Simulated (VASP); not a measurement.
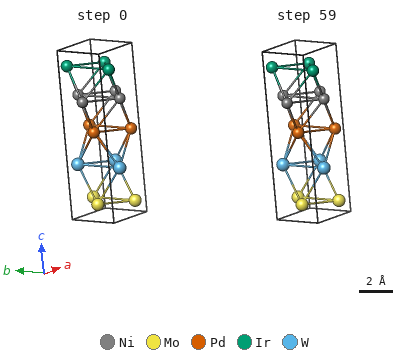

The structure of solid NiMoIrPdW (a generated structure, set up in Cm) before (left) and after (right) a relaxation, at one scale.

A ball-and-stick model of the conventional cell (2 times the calculation's cell), seen from a free direction. Lengths and directions refer to the drawn axes.

The run lets cell and atoms move.

Theory: Kohn-Sham DFT of a periodic cell, PBE with D3, VASP PAW PBE potentials, recommended (VASP 6.6.1).

Input
```
PREC     = Accurate       # precision mode
ENCUT    = 600            # plane-wave cutoff, eV
EDIFF    = 1E-6           # SCF threshold, eV
ISMEAR   = -1             # smearing method
SIGMA    = 0.05           # smearing width, eV
LREAL    = False          # projectors in reciprocal space
LASPH    = True           # aspherical terms in the spheres
NELM     = 120            # most SCF steps
ALGO     = Normal         # electronic algorithm
ISIF     = 3              # what is computed and relaxed
LWAVE    = False          # write WAVECAR
LCHARG   = False          # write CHGCAR
ISPIN    = 2              # spin polarisation
MAGMOM   = 1 1 0 0.6 0    # initial moments
LORBIT   = 11             # projections on sites
LMAXMIX  = 4              # l up to which the mixer works
GGA      = PE             # functional
IVDW     = 11             # dispersion correction
IBRION   = 2              # ionic algorithm
NSW      = 60             # ionic steps
EDIFFG   = -0.005         # ionic threshold
KPAR     = 4
```

Run as
```bash
cat potpaw_PBE.64/Ni/POTCAR potpaw_PBE.64/Mo_sv/POTCAR potpaw_PBE.64/Pd/POTCAR potpaw_PBE.64/Ir/POTCAR potpaw_PBE.64/W_sv/POTCAR > POTCAR
mpirun -np 4 vasp_std > vasp.out
```

### Summarise the run.

The relaxation stopped without meeting its thresholds, so the last structure isn't shown to be converged. Over 59 geometry steps the energy falls by 11.9 meV per atom. Largest force component: 0.12 eV/Å at the start, 0.0089 eV/Å at the end. Pressure: −7.52 GPa at the start and −0.16 GPa at the end. The W atom moves most relative to the cell: 0.023 Å roughly along +a. By element the largest moves are W 0.023 Å, Mo 0.021 Å, Pd 0.019 Å, Ir 0.016 Å, Ni 0.004 Å. Cell: a 4.689 → 4.671 Å (−0.4 %), b 2.863 → 2.801 Å (−2.1 %), c 11.144 → 11.069 Å (−0.7 %), β 101.2° → 101.0°. Volume −3.1 %. Near-neighbour distances that change, for instance: W–W 2.863 → 2.801 Å, Mo–Mo 2.863 → 2.801 Å, Pd–Pd 2.863 → 2.801 Å, Ni–Ni 2.863 → 2.801 Å. The space group stays Cm (No. 8). At step 1 the optimiser overshot: the energy rose above the start, and later steps came back.

Limits of the set-up: only the magnetic order of this start and cell was tried (total moment 0.0 μB per cell).

The PBE+D3 cell relaxation behind this (5 atoms in its input) lasted 81 min of wall time on 4 MPI ranks of Intel Xeon Platinum 8488C (Sapphire Rapids). The host was shared with other jobs.
